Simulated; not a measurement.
## Mg3SiO (hypothetical): pressure against volume, fitted and tested on a withheld row

System: Mg3SiO (hypothetical), 3 Mg, 1 Si and 1 O in the cell, space group Pm-3m. From the study “Grüneisen parameters and expansion of Mg3SiO (hypothetical, Pm-3m)”.

Method: DFT PBEsol, scalar-relativistic, plane waves, PAW. Settings shared by all rows: cutoff 420 eV, 8×8×8 k-mesh, Methfessel-Paxton occupations, smearing width 0.2 eV. Imaginary modes appear at V/V0 = 0.97, 0.985, 1, 1.015, 1.03 and 1.05, so too few stable volumes remain for a free-energy fit. The gap is near zero in part of this series and the runs use smearing, so partly filled states at the band edge can make or hide a soft mode on these k-meshes; denser meshes were not tried. In a metal soft modes also hang on the k-mesh and the smearing, which were not converged here.

Each row is one run; the cell is scaled evenly and the fractional positions agree within 0.0002.

Results; the value marked ? is withheld (times on 4 threads of Arm Neoverse V1, shared host):

| volume (Å³/atom) | pressure (GPa) | time |
| --- | --- | --- |
| 14.262 | 2.742 | 1.4 s |
| 14.482 | ? | 1.1 s |
| 14.923 | -1.218 | 1.6 s |
| 15.144 | -2.346 | 1.1 s |
| 15.438 | -3.720 | 1.1 s |

Fit the rows given and predict the pressure at volume = 14.482 Å³/atom.

**Law.** The bulk modulus is B = −dP/d ln V, and it changes with volume, so the pressure is fitted as a parabola in u = ln(V/14.923). In symbols, P = c0 + c1 u + c2 u², with pressure in GPa.

**Fit.** Least squares on 4 rows gives c0 = -1.21584, c1 = -79.5926 and c2 = 171.334.

| volume (Å³/atom) | u | computed | fit | computed − fit |
| --- | --- | --- | --- | --- |
| 14.262 | -0.045305 | 2.742 | 2.7418 | 0.0002 |
| 14.923 | 0 | -1.218 | -1.2158 | -0.0022 |
| 15.144 | 0.014701 | -2.346 | -2.3489 | 0.0029 |
| 15.438 | 0.033928 | -3.720 | -3.7191 | -0.0009 |

At V = 14.923, where u = 0, the slope gives B = −dP/d ln V = 79.6 GPa. The fit crosses zero pressure at u = -0.0148, V = 14.7 Å³/atom.

**Prediction.** At volume = 14.482 Å³/atom, u = -0.029997, so the law predicts 1.3259 GPa. The computed value is 1.318 GPa, 0.0079 below the prediction (0.6 % of it). The row lies between fitted rows, so this is an interpolation.

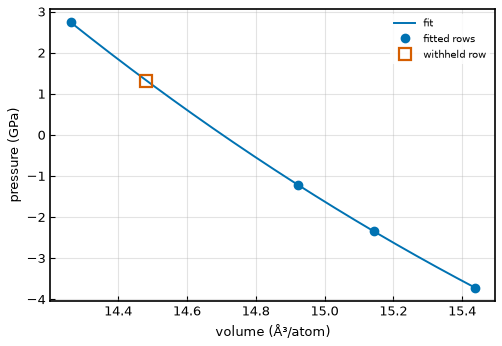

The rows, the fitted law and the withheld row.

[Hosts, paths, dates, database ids (printed as entryN), source tags and the programs' standing remarks are cut or masked in the printed files.]

[A step with changed settings may run another functional than the one named; its input shows which.]
